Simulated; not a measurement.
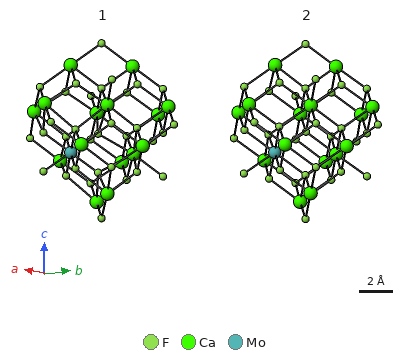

Two geometries of a defect cell of composition F64Ca31Mo (cell charge +2), drawn at one scale. One is the start of a relaxation, the other its converged end. Style: ball-and-stick. Shown: the atoms within 5.8 Å of the atom that moves most (axes of the cell of the calculation (origin shifted)), from a free direction.

These are results of an electronic-structure code, DFT, PBEsol, PAW, plane waves, not measurements. Set-up: plane-wave cutoff 420 eV; k-point mesh 1 × 1 × 1; mesh shifted by (0.25, 0.25, 0.25); no spin polarisation; atoms relaxed in a fixed cell; force threshold 0.03 eV/Å; at most 80 steps.

Q: Which one is relaxed?

A: Structure 1 is the relaxed one. The atom that moves furthest is an F atom (0.29 Å along [3 −3 −2]). Largest moves by element: F 0.29 Å, Ca 0.14 Å, Mo 0.02 Å. The cell doesn't change. Some distances before and after: F–Mo 2.357 → 2.085 Å, F–Mo 2.326 → 2.084 Å, Ca–F 2.271 → 2.505 Å, Ca–F 2.294 → 2.506 Å. Bond angles that change, for instance: Ca–F–Mo 106.0° → 116.0°, Ca–F–Ca 111.7° → 102.2°, Ca–F–Ca 111.0° → 102.2°. The energy falls by 4.540 eV per cell of the calculation in 5 geometry steps. Largest force component: 1.9 eV/Å at the start, 0.006 eV/Å at the end.

Limits of the set-up: the cell is charged, on a uniform background, and energies carry no finite-size correction.

Run time: the PBEsol relaxation behind this (96 atoms in its input) needed 8 s (wall time) on one NVIDIA GB200 GPU, with 8 threads of Arm Neoverse V2. The command was `dft run in.yaml --threads 8 --pin off --max-ram 118750MiB --runs-dir r --events-out ev --progress --plain --backend cuda --devices 0, --max-vram 170GiB`. The host was shared, and the program was a development build.
